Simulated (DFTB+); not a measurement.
# C4H4O (2-cyclobutene-1-one) at DFTB1

Aim: the energy change on altering one bond length of C4H4O (2-cyclobutene-1-one) at DFTB1, from 2 runs. 

The calculation is run with DFTB+ 25.1.

10 further runs of the same task are left out: 10 set aside as unsound or not needed.

## Step 1: The structure to begin with

C4H4O has 9 atoms, charge 0, and is taken as a singlet. SMILES: `O=C1C=CC1`. Geometry: relaxed at GFN2-xTB.

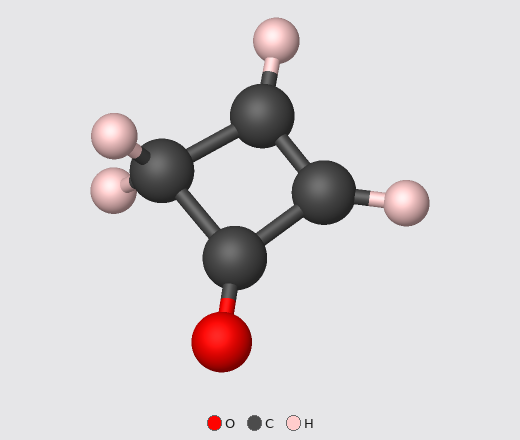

Viewed from a chosen angle; oxygen red, carbon dark grey, hydrogen pink.

## Step 2: Energy and forces at DFTB1

Contents of input.xyz:

```xyz
9

O      1.677970    -1.201570     0.874920
C      0.837840    -0.512670     0.378870
C      0.795290     0.708580    -0.452160
C     -0.544360     0.696890    -0.491980
C     -0.708910    -0.548070     0.346460
H      1.553880     1.350050    -0.860840
H     -1.279340     1.333050    -0.951170
H     -1.139790    -1.412330    -0.156890
H     -1.192580    -0.413940     1.312790
```

Contents of dftb_in.hsd:

```
Geometry = xyzFormat {
  <<< "input.xyz"
}
Hamiltonian = DFTB {
  SCC = No
  SlaterKosterFiles = Type2FileNames {
    Prefix = "slakos/"
    Separator = ""
    Suffix = ".spl"
    LowerCaseTypeName = Yes
  }
  MaxAngularMomentum {
    O = "p"
    C = "p"
    H = "s"
  }
  Filling = Fermi {
    Temperature [Kelvin] = 300
  }
}
Analysis {
  PrintForces = Yes
}
Options {
  WriteResultsTag = Yes
}
ParserOptions {
  ParserVersion = 14
}
```

On the command line:

```bash
$ dftb+ > dftb.out
```

Log:

```text
|  DFTB+ development version (commit: a23bfb2)

Reading input file 'dftb_in.hsd'
Parser version: 14

--------------------------------------------------------------------------------
Reading SK-files:
./slakos/oo.spl
./slakos/oc.spl
./slakos/oh.spl
./slakos/cc.spl
./slakos/ch.spl
./slakos/hh.spl
Done.

Processed input in HSD format written to 'dftb_pin.hsd'

Starting initialization...
--------------------------------------------------------------------------------
OpenMP threads:              1
Chosen random seed:          1501183059
Current stacksize:           unlimited
Mode:                        Static calculation
Self consistent charges:     No
Spin polarisation:           No
Nr. of up electrons:            13.000000
Nr. of down electrons:          13.000000
Periodic boundaries:         No
Electronic solver:           Relatively robust
Electronic temperature:              0.950045E-03 H      0.258520E-01 eV
Included shells:             O:  s, p
                             C:  s, p
                             H:  s
Extra options:
                             Mulliken analysis
                             Force calculation
Force type                   original

--------------------------------------------------------------------------------

***  Geometry step: 0

Total Energy:                      -11.6411023815 H         -316.7705 eV
Extrapolated to 0K:                -11.6411023815 H         -316.7705 eV
Total Mermin free energy:          -11.6411023815 H         -316.7705 eV
Force related energy:              -11.6411023815 H         -316.7705 eV

--------------------------------------------------------------------------------
--------------------------------------------------------------------------------
--------------------------------------------------------------------------------
Missing                                +       0.00 (100.0%)       0.00 (100.0%)
Total                                  =       0.00 (100.0%)       0.00 (100.0%)
--------------------------------------------------------------------------------
```

detailed.out:

```text
Fermi distribution function

 Total charge:     0.00000000

 Atomic gross charges (e)
 Atom           Charge
    1      -0.65628410
    2       0.62655110
    3      -0.22787064
    4      -0.00448695
    5      -0.20804985
    6       0.13479183
    7       0.13215609
    8       0.10166070
    9       0.10153181

Nr. of electrons (up):     26.00000000
Atom populations (up)
 Atom       Population
    1       6.65628410
    2       3.37344890
    3       4.22787064
    4       4.00448695
    5       4.20804985
    6       0.86520817
    7       0.86784391
    8       0.89833930
    9       0.89846819

[... 45 lines left out ...]
Band energy:                       -12.0176105909 H         -327.0158 eV
[... 5 lines left out ...]
Energy H0:                         -12.0176105909 H         -327.0158 eV
Total Electronic energy:           -12.0176105909 H         -327.0158 eV
Repulsive energy:                    0.3765082094 H           10.2453 eV
Total energy:                      -11.6411023815 H         -316.7705 eV
Extrapolated to 0:                 -11.6411023815 H         -316.7705 eV
Total Mermin free energy:          -11.6411023815 H         -316.7705 eV
Force related energy:              -11.6411023815 H         -316.7705 eV

Non-constrained calculation

Non-SCC calculation

Total Forces
    1      0.054704130776     -0.043784741526      0.031668389881
    2     -0.050378709264      0.031567688490     -0.023469230134
    3      0.039273963956      0.001356577506      0.000634806911
[... 5 lines of this table left out ...]
    9     -0.005005164255      0.001568212250      0.007454177677

Maximal derivative component:        0.547041E-01 au

Dipole moment:   -1.51961646    1.11367519   -0.80889883 au
Dipole moment:   -3.86248009    2.83068022   -2.05601591 Debye
```

It took 0.06 s on 1 thread of Intel Xeon Platinum 8488C (Sapphire Rapids), shared host.

## Step 3: The distorted shape

Contents of input.xyz:

```xyz
9

O      1.564153    -1.297814     0.936237
C      0.724023    -0.608914     0.440187
C      0.681473     0.612336    -0.390843
C     -0.658177     0.600646    -0.430663
C     -0.822727    -0.644314     0.407777
H      1.553880     1.350050    -0.860840
H     -1.393157     1.236806    -0.889853
H     -1.253607    -1.508574    -0.095573
H     -1.306397    -0.510184     1.374107
```

Contents of dftb_in.hsd:

```
# DFTB1 energy and gradient
Geometry = xyzFormat {
  <<< "input.xyz"
}
Hamiltonian = DFTB {
  SCC = No
  SlaterKosterFiles = Type2FileNames {
    Prefix = "slakos/"
    Separator = ""
    Suffix = ".spl"
    LowerCaseTypeName = Yes
  }
  MaxAngularMomentum = {
    O = "p"
    C = "p"
    H = "s"
  }
  Charge = 0
  Filling = Fermi {
    Temperature [K] = 300
  }
}
Analysis = {
  PrintForces = Yes
}
Options = {
  WriteResultsTag = Yes
}
ParserOptions = {
  ParserVersion = 14
}
```

On the command line:

```bash
$ dftb+ > dftb.out
```

Log:

```text
|  DFTB+ development version (commit: a23bfb2)

Reading input file 'dftb_in.hsd'
Parser version: 14

--------------------------------------------------------------------------------
Reading SK-files:
./slakos/oo.spl
./slakos/oc.spl
./slakos/oh.spl
./slakos/cc.spl
./slakos/ch.spl
./slakos/hh.spl
Done.

Processed input in HSD format written to 'dftb_pin.hsd'

Starting initialization...
--------------------------------------------------------------------------------
OpenMP threads:              1
Chosen random seed:          1501183134
Current stacksize:           unlimited
Mode:                        Static calculation
Self consistent charges:     No
Spin polarisation:           No
Nr. of up electrons:            13.000000
Nr. of down electrons:          13.000000
Periodic boundaries:         No
Electronic solver:           Relatively robust
Electronic temperature:              0.950045E-03 H      0.258520E-01 eV
Included shells:             O:  s, p
                             C:  s, p
                             H:  s
Extra options:
                             Mulliken analysis
                             Force calculation
Force type                   original

--------------------------------------------------------------------------------

***  Geometry step: 0

Total Energy:                      -11.6331909646 H         -316.5552 eV
Extrapolated to 0K:                -11.6331909646 H         -316.5552 eV
Total Mermin free energy:          -11.6331909646 H         -316.5552 eV
Force related energy:              -11.6331909646 H         -316.5552 eV

--------------------------------------------------------------------------------
--------------------------------------------------------------------------------
--------------------------------------------------------------------------------
Missing                                +       0.00 (100.0%)       0.00 (100.0%)
Total                                  =       0.00 (100.0%)       0.00 (100.0%)
--------------------------------------------------------------------------------
```

detailed.out:

```text
Fermi distribution function

 Total charge:    -0.00000000

 Atomic gross charges (e)
 Atom           Charge
    1      -0.65495393
    2       0.63453711
    3      -0.23068241
    4       0.00250069
    5      -0.20201688
    6       0.11387770
    7       0.13229569
    8       0.10228550
    9       0.10215653

Nr. of electrons (up):     26.00000000
Atom populations (up)
 Atom       Population
    1       6.65495393
    2       3.36546289
    3       4.23068241
    4       3.99749931
    5       4.20201688
    6       0.88612230
    7       0.86770431
    8       0.89771450
    9       0.89784347

[... 45 lines left out ...]
Band energy:                       -11.9910949275 H         -326.2943 eV
[... 5 lines left out ...]
Energy H0:                         -11.9910949275 H         -326.2943 eV
Total Electronic energy:           -11.9910949275 H         -326.2943 eV
Repulsive energy:                    0.3579039629 H            9.7391 eV
Total energy:                      -11.6331909646 H         -316.5552 eV
Extrapolated to 0:                 -11.6331909646 H         -316.5552 eV
Total Mermin free energy:          -11.6331909646 H         -316.5552 eV
Force related energy:              -11.6331909646 H         -316.5552 eV

Non-constrained calculation

Non-SCC calculation

Total Forces
    1      0.053482741578     -0.042744106963      0.030920809788
    2     -0.047054998685      0.028632972629     -0.021357845297
    3      0.086823401977      0.041680363968     -0.025062247220
[... 5 lines of this table left out ...]
    9     -0.004714306061      0.001793445785      0.007411500604

Maximal derivative component:        0.868234E-01 au

Dipole moment:   -1.56226082    1.06765713   -0.77918548 au
Dipole moment:   -3.97087125    2.71371396   -1.98049211 Debye
```

It took 0.06 s on 1 thread of Intel Xeon Platinum 8488C (Sapphire Rapids), shared host.

## Step 4: What came out

At DFTB1:

| quantity | value |
| --- | --- |
| first shape: total energy | -11.64110 Eh |
| first shape: dipole moment | 5.21 D |
| first shape: HOMO energy | -6.82 eV |
| first shape: LUMO energy | -2.77 eV |
| first shape: HOMO–LUMO gap | 4.05 eV |
| first shape: largest force on an atom | 3.954 eV/Å |
| distorted shape: total energy | -11.63319 Eh |
| distorted shape: dipole moment | 5.20 D |
| distorted shape: HOMO energy | -6.82 eV |
| distorted shape: LUMO energy | -2.77 eV |
| distorted shape: HOMO–LUMO gap | 4.05 eV |
| distorted shape: largest force on an atom | 5.117 eV/Å |
| energy change with the C3–H6 bond stretched from 1.074 to 1.235 Å | 0.215 eV |

What this shows: With the C3–H6 bond stretched from 1.074 to 1.235 Å the energy rises by 0.22 eV (5.0 kcal/mol). The first shape isn't relaxed at this level, so the change isn't measured from a minimum. The largest force (first shape) is 3.95 eV/Å: the shape isn't a stationary point for this species at this level. The dipole (first shape) comes from point charges on the atoms alone, without atomic dipoles, so it is partial. Mulliken charges (first shape) run from -0.66 on O1 to +0.63 on C2. The dipole (distorted shape) comes from point charges on the atoms alone, without atomic dipoles, so it is partial.
